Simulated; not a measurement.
# 74P₂O₅–13Na₂O–13CaO (mol %) glass: a cell of the computed structure

A 74P₂O₅–13Na₂O–13CaO (mol %) glass at 2.45 g/cm³. 134 atoms were held at 4000 K as a melt, then quenched to 300 K at 500 K/ps, with the pair potential of Pedone and co-workers (2006). After that the atoms were relaxed with revPBE in the fixed cell. At this density revPBE finds a pressure of 1.9 GPa: the cell would rather grow. The frame is the periodic cell; solids at its faces reach over the edge.

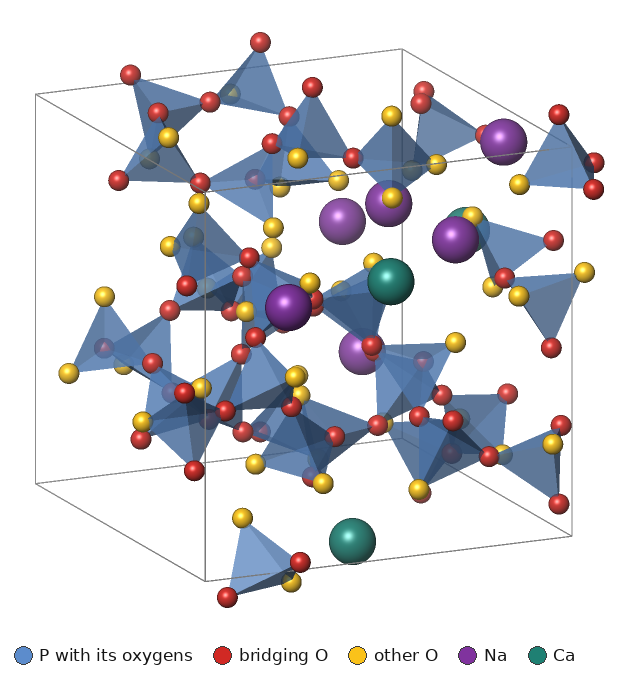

Each solid has a P atom inside and that atom's oxygens at its corners. 45 of the 91 oxygens (red) bridge: they belong to two or more such atoms. The other 46 (yellow) don't. Neighbouring polyhedra share one corner each, never an edge.

The run (relaxation of atoms, revPBE, Na6Ca3P34O91, 134 atoms, k-mesh 1×1×1, cutoff 420 eV) took 40 min on 4 threads of Arm Neoverse V2, shared host.
